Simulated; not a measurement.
# CH$_{7}$BSi (charge −1): geometry relaxation (part 1 of 2)

- system: CH$_{7}$BSi, charge −1, multiplicity 2
- method: PBE0/def2-SVP, UKS

The geometry comes from this level: PBE0-D4/def2-TZVP. Figures and captions count atoms from 1; the log counts them from 0 in places.

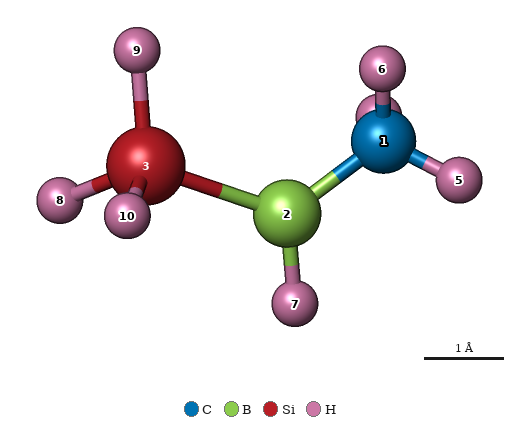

Fig. 1: The input geometry (ball-and-stick view, seen at a tilt; atoms are numbered from 1 in the order of the input). Bond lengths as drawn: B–C 1.55 Å, B–H 1.20 Å, B–Si 2.02 Å, C–H 1.09 to 1.11 Å and H–Si 1.49 Å.

The input:
```yaml
crystal:
  periodic: [false, false, false]
  atoms:
    - {symbol: C, position_ang: [-1.087900, 0.975000, -0.576900]}
    - {symbol: B, position_ang: [0.112000, 0.000300, -0.689900]}
    - {symbol: Si, position_ang: [1.014100, -0.883100, 0.884800]}
    - {symbol: H, position_ang: [-1.958400, 0.307500, -0.716200]}
    - {symbol: H, position_ang: [-1.157900, 1.712200, -1.380000]}
    - {symbol: H, position_ang: [-1.228600, 1.454100, 0.393400]}
    - {symbol: H, position_ang: [0.516800, -0.288200, -1.783700]}
    - {symbol: H, position_ang: [1.154200, -2.354100, 0.685500]}
    - {symbol: H, position_ang: [0.324900, -0.654200, 2.186700]}
    - {symbol: H, position_ang: [2.393700, -0.320800, 0.999300]}
basis:
  gaussian: {orbitals: def2-SVP}
magnetization: {spin_polarized: true, initial_magnetization: 1}
hamiltonian: {xc: {name: PBE0}}
total_charge: -1
relax: {}
```

Run on 1 thread of Arm Neoverse V1, 24 GiB of memory available, shared host.

Command:
```bash
dft run input.yaml --threads 1 --pin off --max-ram 3480MiB --events-out events.jsonl --progress --plain --runs-dir runs
```

The program's output:
```
The last accepted step is kept in runs//last_step.txt (removed where the run ends without a failure and the disk answers)
Functional definition: PBE0
  name "PBE0"
  parameter a = 0.25
  parameter kappa = 0.804
  parameter beta = 0.06672455060314922
  exchange = (1 - a)*pbe_x(kappa = kappa, mu = beta*pi^2/3) + a*exact_x
  correlation = pbe_c(beta = beta)
889 factors; integrals over basis functions are off by at most 3.6e-4 eV
mean field evaluation 1: about -9692.2659 eV, gradient 1.9e1 eV
mean field evaluation 2: about -9691.5335 eV, gradient 2.2e1 eV
mean field evaluation 4: about -9694.4693 eV, gradient 3.3e-1 eV
mean field evaluation 8: about -9694.4838 eV, gradient 9.5e-3 eV
mean field evaluation 16: about -9694.4838 eV, gradient 3.0e-5 eV
mean field -9694.48382801 eV, -356.2657095223 hartree, gradient 3.0e-5 eV, S^2 0.754246; 0 other end points of the search recorded, 0 dependent functions left out
the calculation of the forces begins
reference -9694.48385648 eV, -356.2657105685 hartree; 17, 16 occupied and 64, 65 virtual orbitals, 889 factors
relax step   1: F+E_penalty+E_count = -9694.48382801 eV  Δ(F+E_penalty+E_count) = +0.000e0 eV  max|allowed force component| = 1.960e0 eV/Å  Δτ_max = 0.0000 Å  (27 SCF iters, accepted)
these checks for a lower state are left out or cut short: starts, cluster_reference, orbital_swaps, neighbouring_geometries, increment
889 factors; integrals over basis functions are off by at most 3.8e-4 eV
mean field -9694.81967060 eV, -356.2780515099 hartree, gradient 9.4e-6 eV, S^2 0.754126; 0 other end points of the search recorded, 0 dependent functions left out
[... from here on the field's lines of each further geometry are left out, up to the last ...]
relax step   2: F+E_penalty+E_count = -9694.81967060 eV  Δ(F+E_penalty+E_count) = -3.358e-1 eV  max|allowed force component| = 6.019e-1 eV/Å  Δτ_max = 0.1944 Å  (30 SCF iters, accepted)
relax step   3: F+E_penalty+E_count = -9694.84702582 eV  Δ(F+E_penalty+E_count) = -2.736e-2 eV  max|allowed force component| = 1.818e-1 eV/Å  Δτ_max = 0.0815 Å  (30 SCF iters, accepted)
relax step   4: F+E_penalty+E_count = -9694.85626296 eV  Δ(F+E_penalty+E_count) = -9.237e-3 eV  max|allowed force component| = 9.729e-2 eV/Å  Δτ_max = 0.1372 Å  (29 SCF iters, accepted)
relax step   5: F+E_penalty+E_count = -9694.83947818 eV  Δ(F+E_penalty+E_count) = +1.678e-2 eV  max|allowed force component| = 6.107e-1 eV/Å  Δτ_max = 0.1953 Å  (30 SCF iters, rejected (line search))
relax step   6: F+E_penalty+E_count = -9694.86060259 eV  Δ(F+E_penalty+E_count) = -4.340e-3 eV  max|allowed force component| = 3.458e-2 eV/Å  Δτ_max = 0.0976 Å  (30 SCF iters, accepted)
relax step   7: F+E_penalty+E_count = -9694.86117750 eV  Δ(F+E_penalty+E_count) = -5.749e-4 eV  max|allowed force component| = 2.026e-1 eV/Å  Δτ_max = 0.0976 Å  (30 SCF iters, accepted)
relax step   8: F+E_penalty+E_count = -9694.86347728 eV  Δ(F+E_penalty+E_count) = -2.300e-3 eV  max|allowed force component| = 6.543e-2 eV/Å  Δτ_max = 0.0185 Å  (26 SCF iters, accepted)
relax step   9: F+E_penalty+E_count = -9694.86608659 eV  Δ(F+E_penalty+E_count) = -2.609e-3 eV  max|allowed force component| = 1.729e-2 eV/Å  Δτ_max = 0.0836 Å  (30 SCF iters, accepted)
relax step  10: F+E_penalty+E_count = -9694.86697456 eV  Δ(F+E_penalty+E_count) = -8.880e-4 eV  max|allowed force component| = 1.648e-1 eV/Å  Δτ_max = 0.1958 Å  (29 SCF iters, accepted)
relax step  11: F+E_penalty+E_count = -9694.86970120 eV  Δ(F+E_penalty+E_count) = -2.727e-3 eV  max|allowed force component| = 5.833e-2 eV/Å  Δτ_max = 0.0278 Å  (31 SCF iters, accepted)
relax step  12: F+E_penalty+E_count = -9694.87078513 eV  Δ(F+E_penalty+E_count) = -1.084e-3 eV  max|allowed force component| = 9.799e-3 eV/Å  Δτ_max = 0.0341 Å  (30 SCF iters, accepted)
relax step  13: F+E_penalty+E_count = -9694.87138389 eV  Δ(F+E_penalty+E_count) = -5.988e-4 eV  max|allowed force component| = 2.205e-2 eV/Å  Δτ_max = 0.0788 Å  (29 SCF iters, accepted)
relax step  14: F+E_penalty+E_count = -9694.87150026 eV  Δ(F+E_penalty+E_count) = -1.164e-4 eV  max|allowed force component| = 1.107e-2 eV/Å  Δτ_max = 0.0169 Å  (25 SCF iters, accepted)
relax step  15: F+E_penalty+E_count = -9694.87152566 eV  Δ(F+E_penalty+E_count) = -2.540e-5 eV  max|allowed force component| = 1.218e-2 eV/Å  Δτ_max = 0.0076 Å  (24 SCF iters, accepted)
the calculation of the forces begins
reference -9694.87156770 eV, -356.2799586929 hartree; 17, 16 occupied and 64, 65 virtual orbitals, 889 factors
relax step  16: F+E_penalty+E_count = -9694.87153866 eV  Δ(F+E_penalty+E_count) = -1.300e-5 eV  max|allowed force component| = 3.944e-3 eV/Å  Δτ_max = 0.0015 Å  (21 SCF iters, accepted)
889 factors; integrals over basis functions are off by at most 4.5e-4 eV
mean field evaluation 128: about -9694.8715 eV, gradient 5.6e-3 eV
```

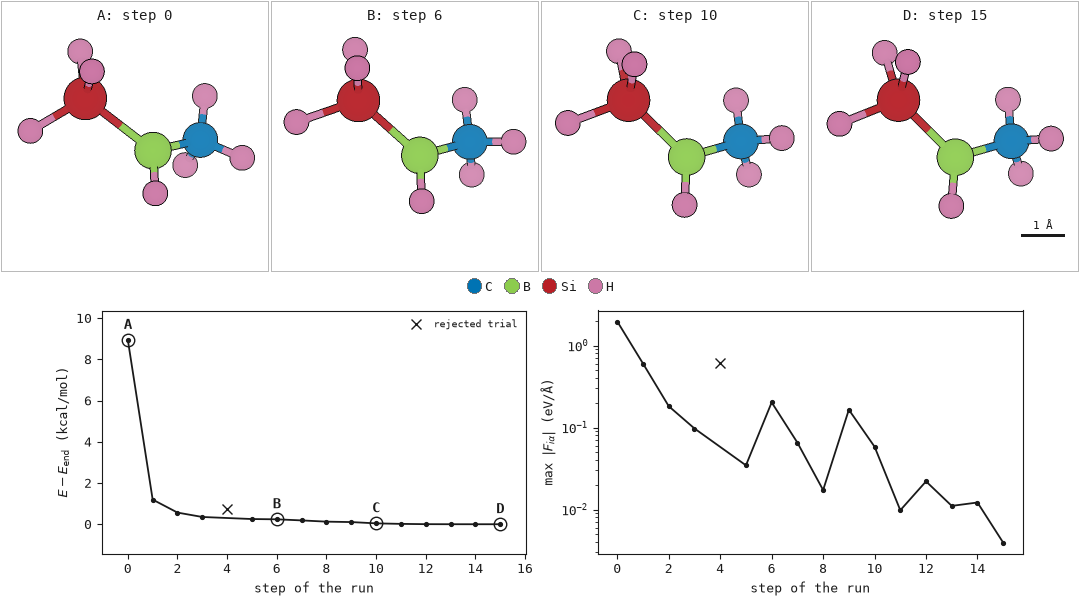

Fig. 2: Frames of the relaxation (ball-and-stick view, seen at a tilt) above the curves, on which the letters mark them (the first geometry is step 0 here and step 1 in the log).

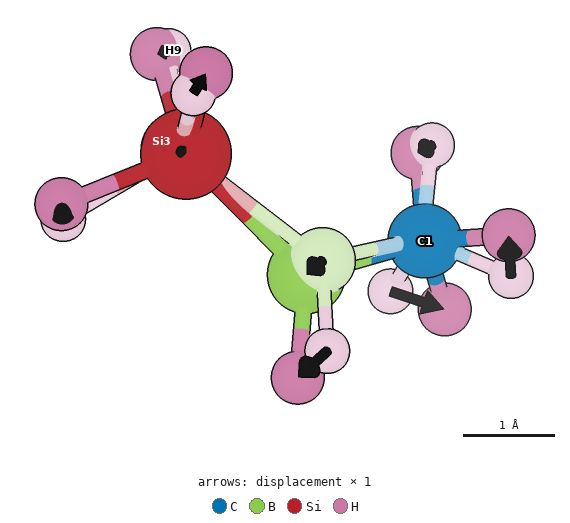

Fig. 3: Start (faint) and end (solid) with the displacements as black arrows, at true length (ball-and-stick view, seen at a tilt). The two geometries are laid on each other by the best rigid fit. After 15 geometry steps the energy has fallen by 8.94 kcal/mol. The largest force component goes from 2 to 0.0039 eV/Å. The line search rejected the trial step at point 4 (counted from 0) and went back. H4 moves most after the best rigid fit: 0.63 Å. Largest moves by element: H 0.63 Å, B 0.32 Å, Si 0.11 Å, C 0.05 Å. Among the contacts that change: C1–B2 1.550 → 1.614 Å, Si3–H10 1.494 → 1.545 Å, B2–Si3 2.018 → 1.972 Å, Si3–H9 1.491 → 1.530 Å. Among the angles that change: B2–Si3–H10 107.9° → 122.2°, B2–C1–H4 102.7° → 112.3°, H9–Si3–H10 107.6° → 98.3°. (Atoms are counted from 1 in the order of the input.)

```
mean field -9694.87153866 eV, -356.2799576258 hartree, gradient 3.4e-5 eV, S^2 0.753962; 1 other end points of the search recorded, 0 dependent functions left out
the calculation of the forces begins
reference -9694.87156770 eV, -356.2799586929 hartree; 17, 16 occupied and 64, 65 virtual orbitals, 889 factors
Total energy: -9694.87156770 eV, -356.2799586929 hartree
Atom 0 at    -1.128831     0.978462    -0.606059 Å, force    -0.001875     0.003944     0.002136 eV/Å
Atom 1 at    -0.083607    -0.247282    -0.701277 Å, force     0.000798    -0.000581     0.001772 eV/Å
Atom 2 at     1.049567    -0.823202     0.806539 Å, force     0.000030    -0.000372    -0.001921 eV/Å
Atom 3 at    -2.077052     0.765333    -1.140607 Å, force    -0.000170     0.000259     0.000020 eV/Å
Atom 4 at    -0.743847     1.917460    -1.060079 Å, force    -0.000668    -0.000983    -0.000829 eV/Å
Atom 5 at    -1.407461     1.238478     0.432688 Å, force     0.000546    -0.000860    -0.001772 eV/Å
Atom 6 at     0.142437    -0.741104    -1.805593 Å, force     0.000609    -0.000659    -0.001159 eV/Å
Atom 7 at     1.578761    -2.250756     0.720224 Å, force     0.000061    -0.001419     0.000589 eV/Å
Atom 8 at     0.388405    -0.789708     2.186094 Å, force    -0.000369    -0.000477     0.000463 eV/Å
Atom 9 at     2.364529    -0.098981     1.171070 Å, force     0.001038     0.001149     0.000701 eV/Å
Dipole moment:    -0.161709     0.269317     0.137423 e Å
```

Trajectory as extended XYZ (Å, eV, eV/Å), 16 frames, from step=1 to step=16:
```
10
Properties=species:S:1:pos:R:3:forces:R:3 step=1 energy=-9694.48383
C    -1.0879    0.9750   -0.5769   -1.1040  -0.2862  -0.0667
B     0.1120    0.0003   -0.6899    1.3393  -0.6837   0.9703
Si    1.0141   -0.8831    0.8848   -0.9336   1.0560  -1.9601
H    -1.9584    0.3075   -0.7162   -0.5961   0.2624   0.0056
H    -1.1579    1.7122   -1.3800    0.0152   0.4828  -0.2277
H    -1.2286    1.4541    0.3934   -0.0423   0.3403   0.3374
H     0.5168   -0.2882   -1.7837    0.2548  -0.2598  -0.6111
H     1.1542   -2.3541    0.6855    0.3598  -0.6025   0.3637
H     0.3249   -0.6542    2.1867   -0.0048  -0.0675   0.5860
H     2.3937   -0.3208    0.9993    0.7117  -0.2418   0.6027
10
Properties=species:S:1:pos:R:3:forces:R:3 step=2 energy=-9694.81967
C    -1.1510    0.9722   -0.5998   -0.4923  -0.1493  -0.0641
B     0.1076    0.0126   -0.7229    0.6019  -0.3326   0.3320
Si    1.0240   -0.8522    0.8107    0.0780   0.2111  -0.2663
H    -2.0799    0.3747   -0.7442   -0.0965   0.2045   0.0078
H    -1.1783    1.7552   -1.3780    0.0010   0.1265  -0.0319
H    -1.2578    1.4667    0.3788   -0.0123   0.0772   0.0932
H     0.5176   -0.3070   -1.8284    0.0163  -0.0369  -0.2171
H     1.2436   -2.3621    0.7741    0.0084  -0.1100  -0.0094
H     0.3863   -0.6766    2.1762   -0.1008   0.0448   0.1245
H     2.4709   -0.4347    1.1366   -0.0038  -0.0352   0.0312
10
Properties=species:S:1:pos:R:3:forces:R:3 step=3 energy=-9694.84703
C    -1.1662    0.9526   -0.5998   -0.1818   0.0202  -0.0726
B     0.1152   -0.0116   -0.7257    0.0981  -0.0826   0.0204
Si    1.0437   -0.8384    0.8042    0.0644  -0.0306   0.0604
H    -2.1294    0.4206   -0.7898    0.1130   0.0844   0.0090
H    -1.1437    1.7827   -1.3376   -0.0042  -0.0283   0.0539
H    -1.2744    1.4206    0.3960   -0.0104  -0.0086   0.0163
H     0.5067   -0.3357   -1.8463   -0.0232   0.0072  -0.0349
H     1.2540   -2.3594    0.7810   -0.0007   0.0211   0.0063
H     0.3840   -0.6451    2.1703   -0.0049   0.0192  -0.0396
H     2.4930   -0.4377    1.1507   -0.0502  -0.0018  -0.0191
```

The run behind this (10 atoms in its input) took 74 s (wall time) on one thread of Arm Neoverse V1. The machine was shared, and the program was a development build.
